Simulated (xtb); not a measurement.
# GFN2-xTB run of [MoNH2O3]− (SMILES [NH2][Mo-](=[O])(=[O])=[O])

Aim: the vertical ionisation energy of [MoNH2O3]− at GFN2-xTB, from 2 runs. 

Program for the calculation: xtb 6.7.1.

4 further runs of the same task are left out: 4 set aside as unsound or not needed.

**1. Starting point**

[MoNH2O3]−: 7 atoms, total charge -1, spin state singlet. As SMILES, `[NH2][Mo-](=[O])(=[O])=[O]`. The shape comes from GFN2-xTB, which is rough for such elements, and wasn't checked as a minimum.

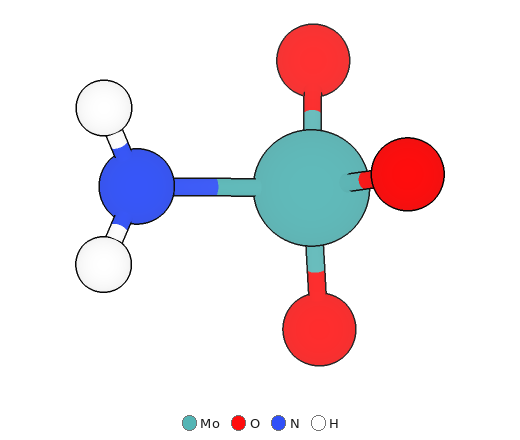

The structure, seen from a chosen angle (molybdenum teal, oxygen red, nitrogen blue, hydrogen white).

**2. Energy and forces at GFN2-xTB**

Input file in.coord:

```
$coord angs
     0.3975400     0.7005500     0.2281800  Mo
     0.2705000     0.5063300     1.8809000  O
     1.9555100     0.5425400    -0.3407000  O
    -0.4913700     1.9860300    -0.3505000  O
    -0.5287200    -0.8936900    -0.5364700  N
    -0.0771600    -1.8074200    -0.5015000  H
    -1.5263000    -1.0343400    -0.3799100  H
$end
```

Run with:

```bash
$ xtb in.coord -c -1 --uhf 0 --gfn2 --grad --json | tee in.out
```

The program printed:

```text
* xtb version 6.7.1
[...]
          :  # basis functions                  28          :
[...]
          :  # electrons                        32          :
[...]
          :  Hamiltonian                  GFN2-xTB          :
[...]
          :  net charge                         -1          :
          :  unpaired electrons                  0          :
[...]
   *** convergence criteria satisfied after 15 iterations ***
[...]
         ::                     SUMMARY                     ::
         :::::::::::::::::::::::::::::::::::::::::::::::::::::
         :: total energy             -18.512098210149 Eh    ::
         :: gradient norm              0.000527979917 Eh/a0 ::
         :: HOMO-LUMO gap              4.820727912494 eV    ::
         ::.................................................::
         :: SCC energy               -18.612843308395 Eh    ::
         :: -> isotropic ES            0.299046374329 Eh    ::
         :: -> anisotropic ES          0.006403931492 Eh    ::
         :: -> anisotropic XC          0.001530303171 Eh    ::
         :: -> dispersion             -0.005166537960 Eh    ::
         :: repulsion energy           0.100745098246 Eh    ::
         :: add. restraining           0.000000000000 Eh    ::
         :: total charge              -1.000000000000 e     ::
         :::::::::::::::::::::::::::::::::::::::::::::::::::::
[...]
        16        2.0000           -0.2074745              -5.6457 (HOMO)
        17                         -0.0303160              -0.8249 (LUMO)
[...]
     #   Z          covCN         q      C6AA      α(0)
     1  42 Mo       3.267     1.010   341.820    44.482
     2   8 O        0.804    -0.633    26.966     6.961
     3   8 O        0.804    -0.621    26.666     6.922
     4   8 O        0.804    -0.621    26.678     6.924
     5   7 N        2.570    -0.444    31.646     8.355
     6   1 H        0.861     0.154     1.372     1.835
     7   1 H        0.861     0.154     1.374     1.836
[...]
     #   Z sym  total        # sym  WBO       # sym  WBO       # sym  WBO
 ---------------------------------------------------------------------------
     1  42 Mo   6.989 --     3 O    1.935     4 O    1.930     2 O    1.916
                             5 N    1.093
     2   8 O    2.182 --     1 Mo   1.916
     3   8 O    2.189 --     1 Mo   1.935     4 O    0.101
     4   8 O    2.190 --     1 Mo   1.930     3 O    0.101
     5   7 N    3.093 --     1 Mo   1.093     6 H    0.913     7 H    0.912
     6   1 H    0.976 --     5 N    0.913
     7   1 H    0.976 --     5 N    0.912
 ---------------------------------------------------------------------------
[...]
molecular dipole:
                 x           y           z       tot (Debye)
 q only:       -1.305      -2.314      -0.808
   full:       -1.425      -2.562      -0.755       7.695
molecular quadrupole (traceless):
[...]
          | TOTAL ENERGY              -18.512098210149 Eh   |
          | GRADIENT NORM               0.000527979917 Eh/α |
          | HOMO-LUMO GAP               4.820727912494 eV   |
           -------------------------------------------------
[...]
```

Standard error:

```text
normal termination of xtb
```

Run time: 0.03 s. Hardware: 1 thread of Intel Xeon 6975P-C (Granite Rapids), shared host.

**3. Doublet neutral MoNH2O3**

Input file input.inp:

```
$chrg 0
$spin 1
$end
```

Input file geom.xyz:

```xyz
7

Mo     0.39754000     0.70055000     0.22818000
O      0.27050000     0.50633000     1.88090000
O      1.95551000     0.54254000    -0.34070000
O     -0.49137000     1.98603000    -0.35050000
N     -0.52872000    -0.89369000    -0.53647000
H     -0.07716000    -1.80742000    -0.50150000
H     -1.52630000    -1.03434000    -0.37991000
```

Run with:

```bash
$ xtb geom.xyz --gfn 2 --grad --input input.inp > out.txt 2> xtb.err
```

The program printed:

```text
* xtb version 6.7.1
[...]
          :  # basis functions                  28          :
[...]
          :  # electrons                        31          :
[...]
          :  Hamiltonian                  GFN2-xTB          :
[...]
          :  net charge                          0          :
          :  unpaired electrons                  1          :
[...]
   *** convergence criteria satisfied after 22 iterations ***
[...]
         ::                     SUMMARY                     ::
         :::::::::::::::::::::::::::::::::::::::::::::::::::::
         :: total energy             -18.175698949425 Eh    ::
         :: gradient norm              0.022209083010 Eh/a0 ::
         :: HOMO-LUMO gap              5.144498171146 eV    ::
         ::.................................................::
         :: SCC energy               -18.276444047671 Eh    ::
         :: -> isotropic ES            0.133676083582 Eh    ::
         :: -> anisotropic ES          0.000867670038 Eh    ::
         :: -> anisotropic XC          0.000892086560 Eh    ::
         :: -> dispersion             -0.004462427724 Eh    ::
         :: repulsion energy           0.100745098246 Eh    ::
         :: add. restraining           0.000000000000 Eh    ::
         :: total charge               0.000000000003 e     ::
         :::::::::::::::::::::::::::::::::::::::::::::::::::::
[...]
        16        1.3270           -0.4640372             -12.6271 (HOMO)
        17                         -0.2749803              -7.4826 (LUMO)
[...]
     #   Z          covCN         q      C6AA      α(0)
     1  42 Mo       3.267     1.109   336.222    44.117
     2   8 O        0.804    -0.421    22.129     6.306
     3   8 O        0.804    -0.412    21.951     6.280
     4   8 O        0.804    -0.409    21.894     6.272
     5   7 N        2.570    -0.342    28.835     7.975
     6   1 H        0.861     0.238     0.931     1.511
     7   1 H        0.861     0.238     0.932     1.512
[...]
     #   Z sym  total        # sym  WBO       # sym  WBO       # sym  WBO
 ---------------------------------------------------------------------------
     1  42 Mo   6.918 --     3 O    1.903     4 O    1.889     2 O    1.848
                             5 N    1.161
     2   8 O    2.155 --     1 Mo   1.848     4 O    0.118     3 O    0.116
     3   8 O    2.176 --     1 Mo   1.903     2 O    0.116     4 O    0.106
     4   8 O    2.167 --     1 Mo   1.889     2 O    0.118     3 O    0.106
     5   7 N    3.081 --     1 Mo   1.161     7 H    0.878     6 H    0.878
     6   1 H    0.943 --     5 N    0.878
     7   1 H    0.943 --     5 N    0.878
 ---------------------------------------------------------------------------
[...]
molecular dipole:
                 x           y           z       tot (Debye)
 q only:       -0.903      -1.593      -0.531
   full:       -0.946      -1.688      -0.427       5.036
molecular quadrupole (traceless):
[...]
          | TOTAL ENERGY              -18.175698949425 Eh   |
          | GRADIENT NORM               0.022209083010 Eh/α |
          | HOMO-LUMO GAP               5.144498171146 eV   |
           -------------------------------------------------
[...]
```

Standard error:

```text
normal termination of xtb
```

It took 0.03 s on 1 thread of Intel Xeon 6975P-C (Granite Rapids), shared host.

**4. Results**

At GFN2-xTB:

| quantity | value |
| --- | --- |
| singlet [MoNH2O3]−: total energy | -18.51210 Eh |
| singlet [MoNH2O3]−: HOMO energy | -5.65 eV |
| singlet [MoNH2O3]−: LUMO energy | -0.82 eV |
| singlet [MoNH2O3]−: HOMO–LUMO gap | 4.82 eV |
| singlet [MoNH2O3]−: dispersion energy | -13.56 kJ/mol |
| singlet [MoNH2O3]−: largest force on an atom | 0.020 eV/Å |
| singlet [MoNH2O3]−: mean polarisability (D4 model) | 77.3 bohr³ |
| doublet neutral MoNH2O3: total energy | -18.17570 Eh |
| doublet neutral MoNH2O3: dipole moment | 5.04 D |
| doublet neutral MoNH2O3: HOMO energy (partly filled) | -12.63 eV |
| doublet neutral MoNH2O3: LUMO energy | -7.48 eV |
| doublet neutral MoNH2O3: dispersion energy | -11.72 kJ/mol |
| doublet neutral MoNH2O3: largest force on an atom | 0.856 eV/Å |
| doublet neutral MoNH2O3: mean polarisability (D4 model) | 74.0 bohr³ |
| vertical detachment energy (to the doublet neutral) | 9.154 eV |

The vertical ionisation energy comes to 9.15 eV (883 kJ/mol). xTB total energies overstate such differences by several eV unless an empirical shift is taken off; none is applied here.
